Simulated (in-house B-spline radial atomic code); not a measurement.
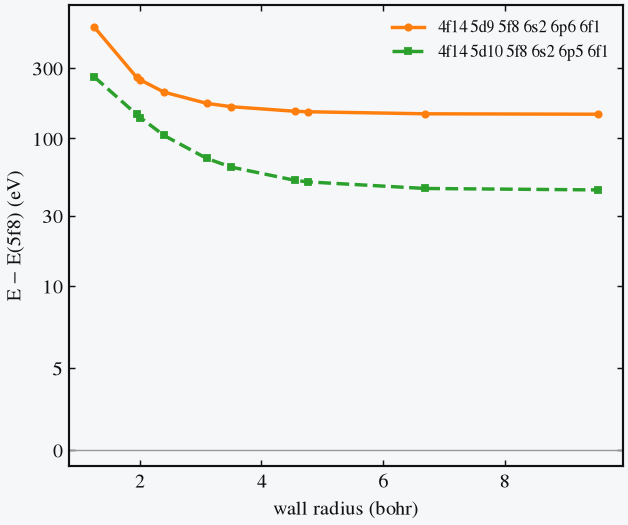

Bk³⁺ (Z = 97, 94 electrons); electrons: [Rn] 5f8 (open shells shared over both j by 2j + 1). It is put inside a hard spherical wall of varying radius. Computed with an in-house B-spline radial code: Dirac-Coulomb LDA (Slater, VWN5), spherical fractional occupations, Fermi nucleus, hard spherical wall, basis-set limit. The plot shows the energy of other fillings against the starting one at the same radius, on a scale that is linear within ±10 eV and logarithmic beyond.

Q: Does confinement change the order of these fillings?

A: Against 5f8: 4f14 5d9 5f8 6s2 6p6 6f1 lies 145.7 eV above it at 9.53 bohr and never crosses it, ending at 570.1 eV at 1.25 bohr; 4f14 5d10 5f8 6s2 6p5 6f1 lies 44.7 eV above it at 9.53 bohr and never crosses it, ending at 261.7 eV at 1.25 bohr. At the tightest wall the lowest of the fillings run is 5f8; others weren't tried.

Timing: 30 timed runs behind this needed 0.67 to 1.1 s of wall time each (median 0.81 s), on one thread (processor not recorded).
